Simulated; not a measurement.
# Ionisation energy of 1T-HfS₂ under MoGe₂P₄

1T-HfS₂ under MoGe₂P₄ between vacuum on both sides (PBEsol-D3(BJ), 18 × 18 k-points in the plane). The curve is the electrostatic potential energy of an electron, averaged over planes parallel to the surface; zero is the valence edge.

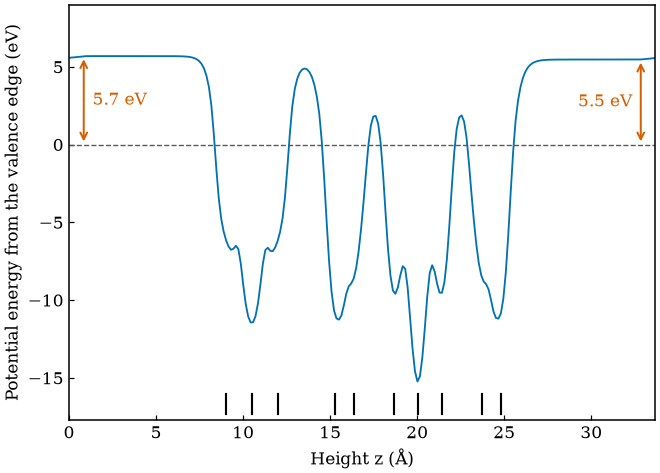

Away from the layers the potential is flat, and its height above the valence edge is the ionisation energy: 5.5 eV on the upper face and 5.7 eV on the lower one. The difference of 0.2 eV is the step that the slab's dipole makes between its two sides. The ticks at the foot mark the ten atomic layers, 15.8 Å from the first to the last. Near the atoms the curve depends on how their cores are smoothed; only its flat parts count here. PBEsol puts the valence edge too high as a rule, so measured ionisation energies tend to be larger. Both sheets share one cell in the plane, so at least one of them is strained.

Values given without a source come from calculations.

Cost of the run (SCF, bands and DOS, PBEsol-D3(BJ), HfGe2MoP4S2, 10 atoms, k-mesh 18×18×1, cutoff 420 eV): 84 s of wall time on 4 threads of Arm Neoverse V1, shared host.
